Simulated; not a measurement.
# Bi2C: what a guessed cell relaxes into, part 2 of 2

Where does this trial cell of Bi2C go when cell and atoms are let free?

DFT PBE, scalar-relativistic, plane waves, PAW.

## Step 4: Full relaxation

The end of the coarse run is the new start.

The input, input.yaml:

```yaml
crystal:
  lattice:
    - [3.469388642, -3.5e-09, 0.0]
    - [-1.734694318, 3.0045787013, 0.0]
    - [0.0, 0.0, 28.16610184]
  atoms:
    - { symbol: Bi, position: [0.3333333333, 0.6666666667, 0.2467368866] }
    - { symbol: Bi, position: [0.6666666667, 0.3333333333, 0.3568255125] }
    - { symbol: C, position: [0.0, 0.0, 0.3017811996] }
  periodic: [true, true, false]
basis:
  ecutwfc: 420
kpoints:
  mp_grid: { grid: [18, 18, 1] }
hamiltonian:
  xc: pbe
scf:
  occupations: { method: gaussian, width: 0.1 }
output:
  forces: true
  stress: true
  eigenvalues: true
  write_density: true
  write_potential: true
  elf: true
  volumetric_format: npy
relax:
  adjacent_minimum: "off"
  f_tol: 0.01
  max_steps: 80
  cell: { stress_2d_tol: 0.02 }
```

Command:

```console
$ dft run input.yaml --threads 1 --pin off --max-ram 2048MiB --backend cpu --events-out ev --progress --plain --runs-dir out
```

The program printed:

```text
Warning: crystal.periodic: the lattice vector that does not repeat stood 0.000° off the slab's normal, 28.166 Å along it as the deck builds it. The run solves the slab on a vector along the normal, 30.002 Å long, with every atom where it was (on the deck's vector they left 25.07 Å outside them, and the widest stretch free of ions among them is 1.55 Å). A fractional position that the run reports is one of the run's cell, which starts as this one, and not of the deck's: it goes into a deck with that cell's vectors. The slab on that cell runs as it stands in a deck that lists each atom with its symbol and moment, types crystal.periodic and leaves out crystal.checkpoint, crystal.saddle_side, crystal.structure_sha256, crystal.space_group, crystal.setting, crystal.reduce_to_primitive, crystal.supercell, crystal.defects and each atom's wyckoff. Where those keys changed the vectors of the plane, lay the indices of each lattice_plane and lattice_line anew on these rows. Along the normal they count this vector already. An outside_sphere can name other atoms there (type this run's as sites). In the order of the run's atom list the slab is: crystal.lattice: [[3.469388642, -3.5e-9, 0.0], [-1.734694318, 3.0045787013, 0.0], [-0.0, -0.0, 30.001534897050124]]; position: [0.33333333330000003, 0.6666666667, 0.23164202430001163]; position: [0.6666666667000001, 0.3333333333, 0.334995651344938]; position: [0.0, 0.0, 0.2833188378694159];
Warning: RAYON_NUM_THREADS=1 ignored (pool sized by the plan → 1); use --threads N
crystal.periodic: the lattice vector that does not repeat stood 0.000° off the slab's normal, 28.166 Å along it as the deck builds it. The run solves the slab on a vector along the normal, 30.002 Å long, with every atom where it was (on the deck's vector they left 25.07 Å outside them, and the widest stretch free of ions among them is 1.55 Å). A fractional position that the run reports is one of the run's cell, which starts as this one, and not of the deck's: it goes into a deck with that cell's vectors. The slab on that cell runs as it stands in a deck that lists each atom with its symbol and moment, types crystal.periodic and leaves out crystal.checkpoint, crystal.saddle_side, crystal.structure_sha256, crystal.space_group, crystal.setting, crystal.reduce_to_primitive, crystal.supercell, crystal.defects and each atom's wyckoff. Where those keys changed the vectors of the plane, lay the indices of each lattice_plane and lattice_line anew on these rows. Along the normal they count this vector already. An outside_sphere can name other atoms there (type this run's as sites). In the order of the run's atom list the slab is: crystal.lattice: [[3.469388642, -3.5e-9, 0.0], [-1.734694318, 3.0045787013, 0.0], [-0.0, -0.0, 30.001534897050124]]; position: [0.33333333330000003, 0.6666666667, 0.23164202430001163]; position: [0.6666666667000001, 0.3333333333, 0.334995651344938]; position: [0.0, 0.0, 0.2833188378694159];
Engine: dft, aarch64-unknown-linux-gnu
Pseudopotentials: kind: paw
Pseudopotential: Bi, paw, valence charge 15, recommended cutoff 420 eV (normal), Bi.paw
Pseudopotential: C, paw, valence charge 4, recommended cutoff 420 eV (normal), C.paw
Functional definition: PBE
  parameter kappa = 0.804
  parameter beta = 0.06672455060314922
  exchange = pbe_x(kappa = kappa, mu = beta*pi^2/3)
  correlation = pbe_c(beta = beta)
Crystal: 3 atoms, lattice volume = 312.738 Å³
Basis set: ecut = 420 eV, 6083 PW (Γ), exchange–correlation on 48×48×432 points (8 copies of the dense FFT grid, shifted against one another)
Bands: 21, of which v1, the nominal top of the filled ones, is band 17 counted from 1 (16 counted from 0)
Symmetry: 12 space group operations
Space group: P-3m1 (ITA 164), of the structure as read, at distance tolerance 6.8e-5 Å
k-points: 37 of 324
Non-local potential: Bi, projectors of the file, l = 0: 2, l = 1: 2, l = 2: 2, l = 3: 2
Non-local potential: C, projectors of the file, l = 0: 2, l = 1: 2, l = 2: 1
PAW form: soft (Blöchl's): semilocal exchange-correlation on the pseudo side does not see the compensation charge
PAW one-centre angular grid: Bi, 590 points (default); XC on 64 Gauss nodes
PAW one-centre angular grid: C, 110 points (default); XC on 64 Gauss nodes
Initial density: superposition of atomic densities (neutral atoms: chi_scale 0, normalization atom), corrected by the library's trained network
Initial wavefunctions: pseudopotential atomic-orbital guess
Functional: x = pbe(κ = 0.804, μ = 0.2195149727645171), c = pbe(β = 0.06672455060314922)
SCF iter   1: F=—  HF=-25040.483751 eV  |F-HF|=—  |Δ(HF+E_count)|=         —  Δρ=1.72e-3  dr2=3.62e-2  ethr=1.77e-3  ⟨swp⟩=12.7  Hψ=6105  notcnv=0
preconditioner: auto → LDOS  [metal: Δε(μ)=0.063 eV  Ē_g=18.474 eV  σ=0.100 eV  W_gap=0.33  n_scr=16 (ndim 8)  ℏωp=12.2 eV  f_vac=0.742  D(μ)=1.22/eV (n_scr^D=8)  β→1.0]
SCF iter   2: F=—  HF=-25040.481304 eV  |F-HF|=—  |Δ(HF+E_count)|=   2.45e-3  Δρ=1.03e-3  dr2=6.44e-3  ethr=1.07e-4  ⟨swp⟩=3.9  Hψ=2113  notcnv=0  defer=4
SCF iter   3: F=—  HF=-25040.480747 eV  |F-HF|=—  |Δ(HF+E_count)|=   5.57e-4  Δρ=3.32e-4  dr2=1.04e-3  ethr=1.89e-5  ⟨swp⟩=3.3  Hψ=1744  notcnv=0  defer=4
SCF iter   4: F=—  HF=-25040.480581 eV  |F-HF|=—  |Δ(HF+E_count)|=   1.66e-4  Δρ=9.25e-5  dr2=4.03e-5  ethr=3.06e-6  ⟨swp⟩=3.5  Hψ=1894  notcnv=0  defer=4
SCF iter   5: F=—  HF=-25040.480671 eV  |F-HF|=—  |Δ(HF+E_count)|=   9.03e-5  Δρ=1.93e-5  dr2=2.89e-6  ethr=1.19e-7  ⟨swp⟩=3.5  Hψ=1673  notcnv=0  defer=3
SCF iter   6: F=—  HF=-25040.480672 eV  |F-HF|=—  |Δ(HF+E_count)|=   1.15e-6  Δρ=5.68e-6  dr2=1.29e-7  ethr=8.51e-9  ⟨swp⟩=3.6  Hψ=1669  notcnv=0  defer=3
SCF iter   7: F=-25040.480672 eV  HF=-25040.480672 eV  |F-HF|=3.43e-8  |Δ(HF+E_count)|=   5.03e-8  Δρ=1.43e-6  dr2=7.84e-9  ethr=2.94e-10  ⟨swp⟩=21.3  Hψ=9501  notcnv=0
SCF 1 converged in 7 iterations: F = -25040.480672 eV  dr2 = 7.84e-9
relax step   1: F+E_penalty+E_count = -25040.48067239 eV  Δ(F+E_penalty+E_count) = +0.000e0 eV  max|allowed force component| = 3.477e-2 eV/Å  Δτ_max = 0.0000 Å  P = -0.611 N/m  Ω = 312.738 Å³  fix = [c, alpha, beta]  reactions: c +0.000 N/m  (7 SCF iters, dr2 threshold 1.00e-7 eV, accepted)
Crystal: 3 atoms, lattice volume = 307.111 Å³
Basis set: ecut = 420 eV, 5957 PW (Γ), exchange–correlation on 48×48×432 points (8 copies of the dense FFT grid, shifted against one another)
Initial density: handed on by an earlier stage of this run
Initial wavefunctions: those handed on with the density
iter 1 solved again at ethr=1.97e-5 eV; its pass at ethr=3.10e-3 eV (dr2=6.68e-3 eV) is discarded
SCF iter   1: F=—  HF=-25040.476759 eV  |F-HF|=—  |Δ(HF+E_count)|=         —  Δρ=8.62e-4  dr2=7.06e-3  ethr=1.97e-5  ⟨swp⟩=3.3  Hψ=6894  notcnv=0
preconditioner: auto → LDOS  [metal: Δε(μ)=0.033 eV  Ē_g=18.453 eV  σ=0.100 eV  W_gap=0.18  n_scr=18 (ndim 8)  ℏωp=12.4 eV  f_vac=0.739  D(μ)=1.13/eV (n_scr^D=6)  β→1.0]
SCF iter   2: F=—  HF=-25040.475704 eV  |F-HF|=—  |Δ(HF+E_count)|=   1.05e-3  Δρ=5.25e-4  dr2=2.22e-3  ethr=1.97e-5  ⟨swp⟩=3.2  Hψ=1604  notcnv=0
SCF iter   3: F=—  HF=-25040.475449 eV  |F-HF|=—  |Δ(HF+E_count)|=   2.55e-4  Δρ=1.43e-4  dr2=1.97e-4  ethr=6.54e-6  ⟨swp⟩=3.8  Hψ=1772  notcnv=0
SCF iter   4: F=—  HF=-25040.475490 eV  |F-HF|=—  |Δ(HF+E_count)|=   4.03e-5  Δρ=3.67e-5  dr2=5.48e-6  ethr=5.80e-7  ⟨swp⟩=3.4  Hψ=1708  notcnv=0
SCF iter   5: F=—  HF=-25040.475491 eV  |F-HF|=—  |Δ(HF+E_count)|=   1.08e-6  Δρ=7.57e-6  dr2=6.18e-7  ethr=1.61e-8  ⟨swp⟩=3.5  Hψ=1796  notcnv=0
SCF iter   6: F=-25040.475491 eV  HF=-25040.475491 eV  |F-HF|=5.06e-8  |Δ(HF+E_count)|=   9.92e-8  Δρ=1.99e-6  dr2=1.65e-8  ethr=8.82e-10  ⟨swp⟩=23.2  Hψ=10182  notcnv=0
SCF 2 converged in 6 iterations: F = -25040.475491 eV  dr2 = 1.65e-8
  Residual-converged pass: ⟨swp⟩=1.1  Hψ=928  notcnv=0  max |occ|·‖R‖ = 7.1e-9 eV (tolerance 1.0e-8 eV)  dr2=1.65e-8  dr2_onsite=6.86e-10  max |Δocc| = 5.3e-10
relax step   2: F+E_penalty+E_count = -25040.47549102 eV  Δ(F+E_penalty+E_count) = +5.181e-3 eV  max|allowed force component| = 2.885e-1 eV/Å  Δτ_max = 0.0314 Å  P = +0.329 N/m  Ω = 307.111 Å³  energy of the carried Pulay correction = +7.453e-4 eV  fix = [c, alpha, beta]  (6 SCF iters, dr2 threshold 3.00e-7 eV, rejected (line search))
Crystal: 3 atoms, lattice volume = 310.537 Å³
Basis set: ecut = 420 eV, 6047 PW (Γ), exchange–correlation on 48×48×432 points (8 copies of the dense FFT grid, shifted against one another)
iter 1 solved again at ethr=8.62e-6 eV; its pass at ethr=3.10e-3 eV (dr2=2.93e-3 eV) is discarded
SCF iter   1: F=—  HF=-25040.483449 eV  |F-HF|=—  |Δ(HF+E_count)|=         —  Δρ=5.98e-4  dr2=2.90e-3  ethr=8.62e-6  ⟨swp⟩=3.4  Hψ=6811  notcnv=0
preconditioner: auto → LDOS  [metal: Δε(μ)=0.082 eV  Ē_g=18.464 eV  σ=0.100 eV  W_gap=0.40  n_scr=18 (ndim 8)  ℏωp=12.3 eV  f_vac=0.741  D(μ)=1.17/eV (n_scr^D=6)  β→1.0]
SCF iter   2: F=—  HF=-25040.482894 eV  |F-HF|=—  |Δ(HF+E_count)|=   5.55e-4  Δρ=3.17e-4  dr2=7.27e-4  ethr=8.53e-6  ⟨swp⟩=3.2  Hψ=1673  notcnv=0
SCF iter   3: F=—  HF=-25040.482840 eV  |F-HF|=—  |Δ(HF+E_count)|=   5.37e-5  Δρ=1.24e-4  dr2=1.44e-4  ethr=2.14e-6  ⟨swp⟩=3.0  Hψ=1576  notcnv=0
SCF iter   4: F=—  HF=-25040.482816 eV  |F-HF|=—  |Δ(HF+E_count)|=   2.43e-5  Δρ=2.57e-5  dr2=6.36e-6  ethr=4.23e-7  ⟨swp⟩=3.4  Hψ=1837  notcnv=0
SCF iter   5: F=—  HF=-25040.482810 eV  |F-HF|=—  |Δ(HF+E_count)|=   5.69e-6  Δρ=7.46e-6  dr2=7.77e-7  ethr=1.87e-8  ⟨swp⟩=3.2  Hψ=1452  notcnv=0
SCF iter   6: F=—  HF=-25040.482902 eV  |F-HF|=—  |Δ(HF+E_count)|=   9.21e-5  Δρ=1.94e-6  dr2=2.98e-8  ethr=2.28e-9  ⟨swp⟩=3.8  Hψ=1720  notcnv=0
SCF iter   7: F=—  HF=-25040.482903 eV  |F-HF|=—  |Δ(HF+E_count)|=   4.53e-8  Δρ=3.16e-7  dr2=4.93e-10  ethr=8.78e-11  ⟨swp⟩=3.4  Hψ=1724  notcnv=0
SCF iter   8: F=—  HF=-25040.482903 eV  |F-HF|=—  |Δ(HF+E_count)|=   6.69e-9  Δρ=8.93e-8  dr2=4.02e-11  ethr=1.45e-12  ⟨swp⟩=3.8  Hψ=2052  notcnv=0
SCF iter   9: F=—  HF=-25040.482903 eV  |F-HF|=—  |Δ(HF+E_count)|=  1.09e-10  Δρ=2.39e-8  dr2=4.30e-12  ethr=1.00e-12  ⟨swp⟩=1.3  Hψ=840  notcnv=0
SCF iter  10: F=-25040.482903 eV  HF=-25040.482903 eV  |F-HF|=7.64e-11  |Δ(HF+E_count)|=  2.18e-11  Δρ=1.54e-8  dr2=9.63e-13  ethr=1.00e-12  ⟨swp⟩=13.1  Hψ=6052  notcnv=0
the search or the solves at the SCF's close seem to have found levels that the self-consistency loop had missed (the run counts 2). By its estimate they hold under 1e-12 electrons; where the run keeps them, the occupations were computed again with them
SCF 3 converged in 10 iterations: F = -25040.482903 eV  dr2 = 9.63e-13
relax step   3: F+E_penalty+E_count = -25040.48290252 eV  Δ(F+E_penalty+E_count) = -2.230e-3 eV  max|allowed force component| = 3.549e-2 eV/Å  Δτ_max = 0.0079 Å  P = -0.234 N/m  Ω = 310.537 Å³  energy of the carried Pulay correction = +2.899e-4 eV  fix = [c, alpha, beta]  reactions: c -0.000 N/m  (10 SCF iters, accepted)
Crystal: 3 atoms, lattice volume = 309.636 Å³
Basis set: ecut = 420 eV, 6005 PW (Γ), exchange–correlation on 48×48×432 points (8 copies of the dense FFT grid, shifted against one another)
iter 1 solved again at ethr=6.54e-7 eV; its pass at ethr=3.10e-3 eV (dr2=2.22e-4 eV) is discarded
SCF iter   1: F=—  HF=-25040.483261 eV  |F-HF|=—  |Δ(HF+E_count)|=         —  Δρ=2.15e-4  dr2=2.51e-4  ethr=6.54e-7  ⟨swp⟩=3.4  Hψ=6303  notcnv=0
preconditioner: auto → LDOS  [metal: Δε(μ)=0.085 eV  Ē_g=18.477 eV  σ=0.100 eV  W_gap=0.42  n_scr=18 (ndim 8)  ℏωp=12.3 eV  f_vac=0.741  D(μ)=1.15/eV (n_scr^D=6)  β→1.0]
SCF iter   2: F=—  HF=-25040.483223 eV  |F-HF|=—  |Δ(HF+E_count)|=   3.79e-5  Δρ=1.09e-4  dr2=5.84e-5  ethr=6.54e-7  ⟨swp⟩=2.1  Hψ=1022  notcnv=0
SCF iter   3: F=—  HF=-25040.483324 eV  |F-HF|=—  |Δ(HF+E_count)|=   1.01e-4  Δρ=8.00e-6  dr2=4.07e-7  ethr=1.72e-7  ⟨swp⟩=3.0  Hψ=1076  notcnv=0
SCF iter   4: F=-25040.483325 eV  HF=-25040.483325 eV  |F-HF|=2.34e-8  |Δ(HF+E_count)|=   4.03e-7  Δρ=3.24e-6  dr2=6.70e-8  ethr=2.34e-10  ⟨swp⟩=22.2  Hψ=10144  notcnv=0
SCF 4 converged in 4 iterations: F = -25040.483325 eV  dr2 = 6.70e-8
  Residual-converged pass: ⟨swp⟩=1.0  Hψ=925  notcnv=0  max |occ|·‖R‖ = 7.0e-9 eV (tolerance 1.0e-8 eV)  dr2=6.70e-8  dr2_onsite=3.51e-9  max |Δocc| = 2.4e-10
relax step   4: F+E_penalty+E_count = -25040.48332455 eV  Δ(F+E_penalty+E_count) = -4.220e-4 eV  max|allowed force component| = 3.061e-4 eV/Å  Δτ_max = 0.0020 Å  P = -0.012 N/m  Ω = 309.636 Å³  energy of the carried Pulay correction = +4.092e-4 eV  fix = [c, alpha, beta]  reactions: c -0.000 N/m  (4 SCF iters, dr2 threshold 7.94e-8 eV, accepted)
Initial wavefunctions: pseudopotential atomic-orbital guess (no wavefunctions were taken with the density)
iter 1 solved again at ethr=2.67e-7 eV; its pass at ethr=3.10e-3 eV (dr2=9.08e-5 eV) is discarded
SCF iter   1: F=—  HF=-25040.482945 eV  |F-HF|=—  |Δ(HF+E_count)|=         —  Δρ=1.11e-5  dr2=1.56e-7  ethr=2.67e-7  ⟨swp⟩=6.5  Hψ=9750  notcnv=0
preconditioner: auto → LDOS  [metal: Δε(μ)=0.084 eV  Ē_g=18.478 eV  σ=0.100 eV  W_gap=0.41  n_scr=18 (ndim 8)  ℏωp=12.3 eV  f_vac=0.741  D(μ)=1.16/eV (n_scr^D=6)  β→1.0]
SCF iter   2: F=—  HF=-25040.482931 eV  |F-HF|=—  |Δ(HF+E_count)|=   1.39e-5  Δρ=4.06e-6  dr2=1.26e-7  ethr=4.60e-10  ⟨swp⟩=4.5  Hψ=2522  notcnv=0
SCF iter   3: F=—  HF=-25040.482931 eV  |F-HF|=—  |Δ(HF+E_count)|=   2.21e-8  Δρ=1.13e-6  dr2=4.47e-9  ethr=3.72e-10  ⟨swp⟩=2.6  Hψ=1440  notcnv=0
SCF iter   4: F=—  HF=-25040.482931 eV  |F-HF|=—  |Δ(HF+E_count)|=  6.11e-10  Δρ=1.76e-7  dr2=2.93e-10  ethr=1.32e-11  ⟨swp⟩=4.1  Hψ=1963  notcnv=0
SCF iter   5: F=—  HF=-25040.482931 eV  |F-HF|=—  |Δ(HF+E_count)|=   1.11e-9  Δρ=4.42e-8  dr2=1.27e-11  ethr=1.00e-12  ⟨swp⟩=3.5  Hψ=1662  notcnv=0
SCF iter   6: F=-25040.482931 eV  HF=-25040.482931 eV  |F-HF|=1.82e-11  |Δ(HF+E_count)|=  6.55e-11  Δρ=1.49e-8  dr2=8.53e-13  ethr=1.00e-12  ⟨swp⟩=15.0  Hψ=6437  notcnv=0
SCF 5 converged in 6 iterations: F = -25040.482931 eV  dr2 = 8.53e-13
relax step   5: F+E_penalty+E_count = -25040.48293140 eV  Δ(F+E_penalty+E_count) = +3.932e-4 eV  max|allowed force component| = 2.352e-4 eV/Å  Δτ_max = 0.0000 Å  P = -0.016 N/m  Ω = 309.636 Å³  fix = [c, alpha, beta]  reactions: c -0.000 N/m  stress off target by 1.59e-2 N/m on what of the cell is left free  SCF on the basis re-selected at this cell (its energy is not comparable with the rows above)  (6 SCF iters)
basis re-selected at this cell: Δ(F+E_penalty+E_count) = +3.932e-4 eV, ΔP = -0.004 N/m vs the last step (what re-selecting the basis moved, of the pressure what is left beyond the Pulay correction that the steps carried, after the strain that the cell walked since its last selection, with what the two solves' SCF thresholds leave and, on support functions, any second-order correction that the steps lacked; it is no measure of the basis error at this ecutwfc). This SCF's stress stands 1.59e-2 N/m from its target on what of the cell is left free (relax.cell.stress_2d_tol is 2.00e-2 N/m) and its largest allowed force component is 2.35e-4 eV/Å (relax.f_tol is 1.00e-2 eV/Å): within both
SCF converged after 6 iterations
Free energy (F): -25040.482931 eV
Harris-Foulkes:  -25040.482931 eV  (|F-HF|=1.82e-11)
Internal energy: -25040.477148 eV  (E = F + TS)
E sigma→0 (E₀):  -25040.480040 eV
Entropy (-TS):   -0.005783 eV (-1.928 meV/atom)
Fermi energy:    -3.423365 eV
--- Per-component energies (eV) ---
  E_band       = -669.945032
  E_kinetic    = 686.594411
  E_local      = -60776.811232  (includes V_loc(G=0)·N_el)
  E_nonlocal   = 1149.399798
  E_hartree    = 29597.832951
  E_xc         = -348.993254
  E_vxc        = -345.910058  (∫ρ·V_xc dr)
  E_paw        = -21425.440801  (= ΣΔE_a)
  E_vpaw       = -578.882972  (= ΣTr[D̂ρ^β])
  E_aug_tail   = -0.000851  (compensation charges beyond the density's cutoff)
  E_ewald      = 26076.941829
  E_smearing   = -0.005783  (= −TS)
  E_closure    = -0.000000  (closes the sum)
  Σ components = -25040.482931   (vs F -25040.482931, Δ=0.00e0)
--- Forces (eV/Å), atoms counted from 1 ---
  atom   1  Bi     0.00000000    -0.00000000     0.00023523
  atom   2  Bi    -0.00000000     0.00000000    -0.00023523
  atom   3  C      0.00000000    -0.00000000     0.00000000
  max |Σ_I F_I| component: 1.05e-30 eV/Å
--- 2D stress c σ (N/m, compression-positive) ---
       -0.015858      -0.000000       0.000000
       -0.000000      -0.015858      -0.000000
        0.000000      -0.000000      -0.000000
  P = ½ c Tr σ = -0.0159 N/m
--- Band table (eV; the first three rows and the last of 37) ---
  k-point 0: bands = ["-26.7760", "-26.7744", "-26.7744", "-26.7664", "-26.7664", "-26.7646", "-26.6676", "-26.6676", "-26.6459", "-26.6459", "-18.4837", "-16.0858", "-11.3503", "-6.0365", "-4.2165", "-4.2165", "-3.2924", "-1.1291 (-1.1294°)", "-0.3928 (-0.4024°)", "0.2131", "0.4250"]
  k-point 1: bands = ["-26.7769", "-26.7725", "-26.7694", "-26.7669", "-26.7616", "-26.7611", "-26.6703", "-26.6688", "-26.6486", "-26.6459", "-18.4322", "-16.0385", "-11.3270", "-5.9965", "-4.6774", "-4.2852", "-2.9250", "-1.3063 (-1.3064°)", "-0.3198 (-0.3302°)", "-0.1201", "0.4306"]
  k-point 2: bands = ["-26.7823", "-26.7738", "-26.7597", "-26.7551", "-26.7508", "-26.7478", "-26.6778", "-26.6722", "-26.6561", "-26.6460", "-18.2780", "-15.8976", "-11.2655", "-5.8861", "-5.4587", "-4.4732", "-2.5441", "-1.8281", "-0.3018 (-0.3066°)", "-0.0882", "0.4013"]
  k-point 36: bands = ["-26.7775", "-26.7299", "-26.7299", "-26.6988", "-26.6981", "-26.6867", "-26.6867", "-26.6836", "-26.6471", "-26.6471", "-13.7874", "-13.7874", "-13.6659", "-8.0792", "-7.9267", "-7.9267", "-4.1383", "-4.1383", "-3.6576", "-0.5798", "0.5029"]
  ° read free of the cell's end (the report's vacuum.weakly_bound_levels)
--- Relaxed structure (4 steps of the walk, 3 accepted, 1 SCFs on fresh bases) ---
  F+E_penalty+E_count = -25040.48293140 eV   max|allowed force component| = 2.352e-4 eV/Å   (the final SCF, on the basis selected at the relaxed cell)
  cell:  # Å, volume = 309.6356 Å³
    - [3.45213996859428, -3.4647391855673063e-9, 1.5863701323603393e-129]
    - [-1.7260699812965878, 2.9896409119546306, -2.034490512216545e-129]
    - [1.371813415957774e-128, -1.2394772253414505e-128, 30.001534897050124]
  atoms:
    - { symbol: Bi, position: [0.33333333333333337, 0.6666666666666666, 0.2314469608047272] }
    - { symbol: Bi, position: [0.6666666666666667, 0.33333333333333337, 0.33519071487151647] }
    - { symbol: C, position: [1.1126148814759881e-35, -6.409983346965876e-35, 0.28331883783812184] }
```

Run time: 1.7 min. Hardware: 1 thread of Arm Neoverse V1, shared host; peak memory 0.61 GiB.

The steps of the relaxation:

| step | energy from step 1 (eV/cell) | largest force component (eV/Å) | area (Å²) |
| --- | --- | --- | --- |
| 1 | 0.0000 | 0.0348 | 10.424 |
| 2 | 0.0052 | 0.2885 | 10.237 |
| 3 | -0.0022 | 0.0355 | 10.351 |
| 4 | -0.0027 | 0.0003 | 10.321 |
| 5 | -0.0023 | 0.0002 | 10.321 |

Step 1 is the start. The plane-wave basis is chosen anew at step 5, where the geometry repeats and the energy can jump. Not accepted: step 2. The program itself set the box along c to 30.0 Å, to cut off the images.

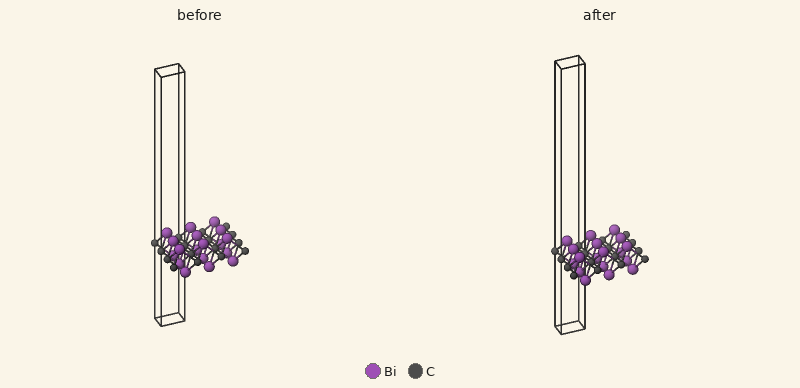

The sheet before (left) and after (right) the relaxation, at one scale.

|  | before | after |
| --- | --- | --- |
| a (Å) | 3.469 | 3.452 |
| b (Å) | 3.469 | 3.452 |
| γ (°) | 120.0 | 120.0 |
| area (Å²/atom) | 3.47 | 3.44 |
| thickness between outermost nuclei (Å) | 3.10 | 3.11 |
| shortest distance (Å) | 2.533 | 2.529 |
| layer group | p-3m1 (No. 72) | p-3m1 (No. 72) |

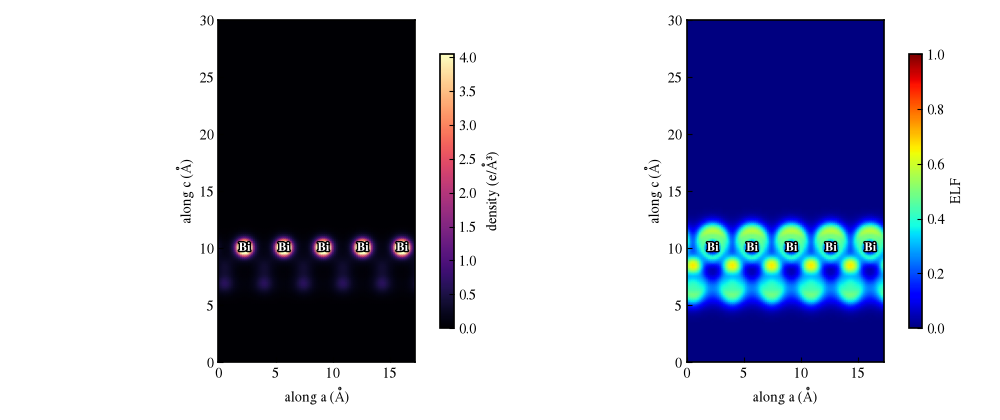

Density (left) and ELF (right) in a lattice plane of the grid's cell (edges 3.45 and 30.00 Å, at 0.333 of the third edge), which holds Bi. Only atoms in the plane are labelled; the density scale stops at 4.04 e/Å³. Both are smooth fields of the valence electrons: close to the nuclei they are not physical.

Outside the cores ELF peaks at 0.82 in the shell around C, 0.7 Å from C; 0.58 beside Bi, off the lines to its neighbours, 1.5 Å from Bi.

## Step 5: Results

What follows sums up all 2 parts. Changes of volume or cell count from the first structure of part 1.

| quantity | value |
| --- | --- |
| symmetry at the end (tolerance 0.05 Å) | layer group p-3m1 (No. 72) |
| relaxed cell | a = 3.452 Å, b = 3.452 Å, γ = 120.0° |
| area | 3.44 Å²/atom |
| thickness between outermost nuclei | 3.11 Å |
| energy over the elements | +1.19 eV/atom |
| gap on the mesh | none (metal) |

In words: The layer group p-3m1 (No. 72) is kept, and the area per atom grows by 43.1 % from the first guess. With a positive formation energy it can't be a ground state. No finished test with a distortion of lower symmetry is shown, so the end may be a saddle point. The runs treat Bi without spin-orbit coupling. Where forces pass 15 eV/Å atoms stand far too close, the PAW spheres overlap strongly and those numbers are rough.
